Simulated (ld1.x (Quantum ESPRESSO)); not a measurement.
**Run report: Bi, pseudopotential generation**

Bismuth (Bi, Z = 83), core [Xe], reference valence 4f14 5d10 6s2 6p2.5 (an ion of charge +0.5), valence charge 29. Level asked for: RRKJ potential, PBE, scalar-relativistic, made with ld1.x (Quantum ESPRESSO) 7.5.

### The input
```
 &input
   title='Bi', zed=83., rel=1, dft='PBE', iswitch=3,
   config='[Xe] 4f14 5d10 6s2 6p2.5',
   nld=4, rlderiv=2.25, eminld=-14.0, emaxld=5.0, deld=0.04
 /
 &inputp
   pseudotype=2, tm=.false., rho0=0.01, lloc=0,
   nlcc=.false.,
   file_pseudopw='Bi.UPF', file_wfcaegen='ae.wfc', file_wfcncgen='nc.wfc', file_beta='beta', file_chi='chi'
 /
4
6P  2  1   2.50   0.00  1.75  1.75  0.0
5D  3  2  10.00   0.00  2.05  2.05  0.0
4F  4  3  14.00   0.00  0.55  0.55  0.0
6S  1  0   2.00   0.00  1.14  1.14  0.0
 &test
   configts(1)='4f14 5d10 6s2 6p2.5'
 /
```

Hardware: 1 CPU thread, shared host.

Run as:
```bash
ld1.x < Bi.in > Bi.out
```

### Output
```
     Program LD1 v.7.5
     --------------------------- All-electron run ----------------------------

     Bi
     scalar relativistic calculation

     atomic number is 83.00
     dft =PBE   lsd =0 sic =0 latt =0  beta=0.20 tr2=1.0E-14
     Exchange-correlation= PBE
                           (   1   4   3   4   0   0   0)
     mesh =1283 r(mesh) = 100.09897 a.u. xmin = -7.00 dx = 0.01250
     1 Ry =  13.60569312 eV, c = 137.03599908

     n l     nl                  e(Ry)          e(Ha)          e(eV)
     1 0     1S 1( 2.00)     -6665.7943     -3332.8971    -90692.7514
     2 0     2S 1( 2.00)     -1197.8747      -598.9374    -16297.9162
     2 1     2P 1( 6.00)     -1024.4492      -512.2246    -13938.3418
     3 0     3S 1( 2.00)      -289.3703      -144.6852     -3937.0838
     3 1     3P 1( 6.00)      -239.8383      -119.9191     -3263.1658
     4 0     4S 1( 2.00)       -66.6408       -33.3204      -906.6948
     4 1     4P 1( 6.00)       -50.4166       -25.2083      -685.9523
     3 2     3D 1(10.00)      -190.1698       -95.0849     -2587.3913
     5 0     5S 1( 2.00)       -11.8828        -5.9414      -161.6740
     5 1     5P 1( 6.00)        -7.3309        -3.6655       -99.7425
     4 2     4D 1(10.00)       -31.8947       -15.9474      -433.9500
     4 3     4F 1(14.00)       -11.5012        -5.7506      -156.4823
     5 2     5D 1(10.00)        -2.2751        -1.1376       -30.9549
     6 0     6S 1( 2.00)        -1.3338        -0.6669       -18.1471
     6 1     6P 1( 2.50)        -0.5786        -0.2893        -7.8724

     final scf error:  9.7E-15 reached in  23 iterations

     Etot =  -43061.323869 Ry,  -21530.661935 Ha, -585879.158034 eV

     Ekin =   48864.421952 Ry,   24432.210976 Ha,  664834.329707 eV
     Encl = -107638.076013 Ry,  -53819.038006 Ha,-1464490.630582 eV
     Eh   =   16501.220726 Ry,    8250.610363 Ha,  224510.545353 eV
     Exc  =    -788.890534 Ry,    -394.445267 Ha,  -10733.402512 eV

     normalization and overlap integrals

     s(1S/1S) =  1.000000  <r> =   0.0158  <r2> =    0.0003  r(max) =   0.0096
     s(2S/2S) =  1.000000  <r> =   0.0665  <r2> =    0.0052  r(max) =   0.0561
     s(2P/2P) =  1.000000  <r> =   0.0605  <r2> =    0.0045  r(max) =   0.0471
     s(3S/3S) =  1.000000  <r> =   0.1716  <r2> =    0.0337  r(max) =   0.1582
     s(3P/3P) =  1.000000  <r> =   0.1737  <r2> =    0.0350  r(max) =   0.1582
     s(4S/4S) =  1.000000  <r> =   0.3770  <r2> =    0.1603  r(max) =   0.3565
     s(4P/4P) =  1.000000  <r> =   0.4026  <r2> =    0.1841  r(max) =   0.3748
     s(3D/3D) =  1.000000  <r> =   0.1575  <r2> =    0.0290  r(max) =   0.1295
     s(5S/5S) =  1.000000  <r> =   0.8309  <r2> =    0.7730  r(max) =   0.7739
     s(5P/5P) =  1.000000  <r> =   0.9481  <r2> =    1.0129  r(max) =   0.8553
     s(4D/4D) =  1.000000  <r> =   0.4225  <r2> =    0.2059  r(max) =   0.3795
     s(4F/4F) =  1.000000  <r> =   0.4410  <r2> =    0.2321  r(max) =   0.3434
     s(5D/5D) =  1.000000  <r> =   1.2332  <r2> =    1.7607  r(max) =   1.0316
     s(6S/6S) =  1.000000  <r> =   2.1485  <r2> =    5.2147  r(max) =   1.8564
     s(6P/6P) =  1.000000  <r> =   2.9163  <r2> =    9.7559  r(max) =   2.4137

     ------------------------ End of All-electron run ------------------------

     --------------------- Generating NC pseudopotential ---------------------

      Generating local pot.: lloc=0, matching radius rcloc =   1.1400

      Wfc   6P  rcut= 1.744  Estimated cut-off energy=       54.72 Ry
      This function has    0 nodes for 0 < r <    1.744

      Wfc   5D  rcut= 2.026  Estimated cut-off energy=       58.48 Ry
      This function has    0 nodes for 0 < r <    2.026

      Wfc   4F  rcut= 0.552  Estimated cut-off energy=      972.68 Ry
      This function has    0 nodes for 0 < r <    0.552

     ------------------- End of pseudopotential generation -------------------

     --------------------------- All-electron run ----------------------------

     Bi
     scalar relativistic calculation

     atomic number is 83.00
     dft =PBE   lsd =0 sic =0 latt =0  beta=0.20 tr2=1.0E-14
     Exchange-correlation= PBE
                           (   1   4   3   4   0   0   0)
     mesh =1283 r(mesh) = 100.09897 a.u. xmin = -7.00 dx = 0.01250
     1 Ry =  13.60569312 eV, c = 137.03599908

     n l     nl                  e(Ry)          e(Ha)          e(eV)
     1 0     1S 1( 2.00)     -6665.7943     -3332.8971    -90692.7514
     2 0     2S 1( 2.00)     -1197.8747      -598.9374    -16297.9162
     2 1     2P 1( 6.00)     -1024.4492      -512.2246    -13938.3418
     3 0     3S 1( 2.00)      -289.3703      -144.6852     -3937.0838
     3 1     3P 1( 6.00)      -239.8383      -119.9191     -3263.1658
     4 0     4S 1( 2.00)       -66.6408       -33.3204      -906.6948
     4 1     4P 1( 6.00)       -50.4166       -25.2083      -685.9523
     3 2     3D 1(10.00)      -190.1698       -95.0849     -2587.3913
     5 0     5S 1( 2.00)       -11.8828        -5.9414      -161.6740
     5 1     5P 1( 6.00)        -7.3309        -3.6655       -99.7425
     4 2     4D 1(10.00)       -31.8947       -15.9474      -433.9500
     4 3     4F 1(14.00)       -11.5012        -5.7506      -156.4823
     5 2     5D 1(10.00)        -2.2751        -1.1376       -30.9549
     6 0     6S 1( 2.00)        -1.3338        -0.6669       -18.1471
     6 1     6P 1( 2.50)        -0.5786        -0.2893        -7.8724

     final scf error:  9.7E-15 reached in  23 iterations

     Etot =  -43061.323869 Ry,  -21530.661935 Ha, -585879.158034 eV

     Ekin =   48864.421952 Ry,   24432.210976 Ha,  664834.329707 eV
     Encl = -107638.076013 Ry,  -53819.038006 Ha,-1464490.630582 eV
     Eh   =   16501.220726 Ry,    8250.610363 Ha,  224510.545353 eV
     Exc  =    -788.890534 Ry,    -394.445267 Ha,  -10733.402512 eV

     normalization and overlap integrals

     s(1S/1S) =  1.000000  <r> =   0.0158  <r2> =    0.0003  r(max) =   0.0096
     s(2S/2S) =  1.000000  <r> =   0.0665  <r2> =    0.0052  r(max) =   0.0561
     s(2P/2P) =  1.000000  <r> =   0.0605  <r2> =    0.0045  r(max) =   0.0471
     s(3S/3S) =  1.000000  <r> =   0.1716  <r2> =    0.0337  r(max) =   0.1582
     s(3P/3P) =  1.000000  <r> =   0.1737  <r2> =    0.0350  r(max) =   0.1582
     s(4S/4S) =  1.000000  <r> =   0.3770  <r2> =    0.1603  r(max) =   0.3565
     s(4P/4P) =  1.000000  <r> =   0.4026  <r2> =    0.1841  r(max) =   0.3748
     s(3D/3D) =  1.000000  <r> =   0.1575  <r2> =    0.0290  r(max) =   0.1295
     s(5S/5S) =  1.000000  <r> =   0.8309  <r2> =    0.7730  r(max) =   0.7739
     s(5P/5P) =  1.000000  <r> =   0.9481  <r2> =    1.0129  r(max) =   0.8553
     s(4D/4D) =  1.000000  <r> =   0.4225  <r2> =    0.2059  r(max) =   0.3795
     s(4F/4F) =  1.000000  <r> =   0.4410  <r2> =    0.2321  r(max) =   0.3434
     s(5D/5D) =  1.000000  <r> =   1.2332  <r2> =    1.7607  r(max) =   1.0316
     s(6S/6S) =  1.000000  <r> =   2.1485  <r2> =    5.2147  r(max) =   1.8564
     s(6P/6P) =  1.000000  <r> =   2.9163  <r2> =    9.7559  r(max) =   2.4137

     ------------------------ End of All-electron run ------------------------

     Computing logarithmic derivative in   2.25337

       Warning: n=4, l=3 expected 0 nodes, found 1
       Setting wfc to zero for this iteration
       (This warning will only be printed once per wavefunction)

       Warning: n=3, l=2 expected 0 nodes, found 1
       Setting wfc to zero for this iteration
       (This warning will only be printed once per wavefunction)

       Warning: n=1, l=0 expected 0 nodes, found 1
       Setting wfc to zero for this iteration
       (This warning will only be printed once per wavefunction)

       Warning: n=2, l=1 expected 0 nodes, found 1
       Setting wfc to zero for this iteration
       (This warning will only be printed once per wavefunction)

 %%%%%%%%%%%%%%%%%%%%%%%%%%%%%%%%%%%%%%%%%%%%%%%%%%%%%%%%%%%%%%%%%%%%%%%%%%%%%%
     Error in routine run_pseudo (1):
     Errors in PS-KS equation
 %%%%%%%%%%%%%%%%%%%%%%%%%%%%%%%%%%%%%%%%%%%%%%%%%%%%%%%%%%%%%%%%%%%%%%%%%%%%%%

     stopping ...
```

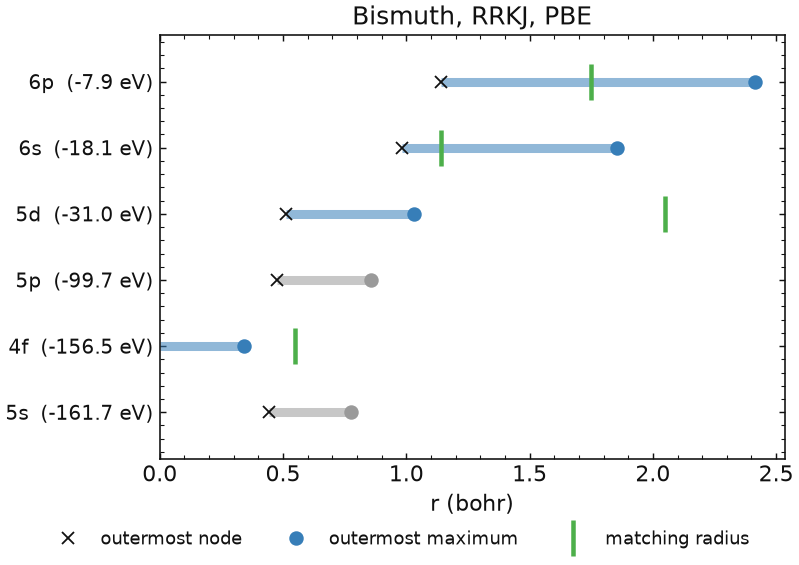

Fig. 1: Outer shells of the all-electron reference atom: each bar runs from the outermost node (or the nucleus) to the outermost maximum of u(r); the tick is the radius chosen for the pseudo-wave. Shells without a tick have no pseudo-wave of their own. Levels, nodes and maxima are from ld1.x, scalar-relativistic.

- Radii against the shells: 4f: 0.55 bohr, outside the maximum; 5d: 2.05 bohr, outside the maximum; 6s: 1.14 bohr, between node and maximum; 6p: 1.75 bohr, between node and maximum.

### Outcome

- outcome: ended with an error

### Diagnosis

The generator stopped with the message “run_pseudo: Errors in PS-KS equation”. In words: the pseudo-atom solver did not find the valence states with the expected number of nodes, which is the usual sign of a ghost state.

The calculation behind this lasted 0.47 s of wall time on one thread (processor not recorded).
